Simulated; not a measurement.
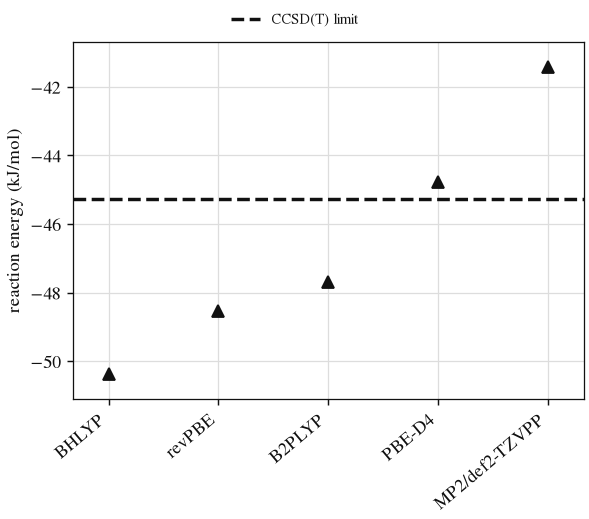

Electronic reaction energy of CH₈OSi₂ (C[SiH](O)[SiH3]) + HF (F) → CH₇FSi₂ (C[SiH](F)[SiH3]) + H₂O (O) (SMILES in brackets) at several levels (functionals in def2-TZVPP unless a basis is named), isolated molecules at PBE0-D4 triple-zeta geometries, minima by their frequencies, no zero-point or thermal terms. The line is frozen-core CCSD(T) at the basis limit (MP2 extrapolated from triple and quadruple zeta, plus CCSD(T) less MP2 in a smaller set). B2PLYP holds a correlation term that converges slowly with the basis, so part of the distance to the limit is basis error. No dispersion term is added to BHLYP, revPBE and B2PLYP. The distance of MP2/def2-TZVPP to the limit includes basis error.

What range do the values span, the line included?

Answer. From −50.4 kJ/mol (BHLYP) to −41.4 kJ/mol (MP2/def2-TZVPP).

Give the values.

Answer.
```csv
level,kJ/mol,less CCSD(T) limit
BHLYP,−50.4,−5.1
revPBE,−48.5,−3.3
B2PLYP,−47.7,−2.4
PBE-D4,−44.8,0.5
MP2/def2-TZVPP,−41.4,3.9
CCSD(T) limit,−45.3,0.0
```
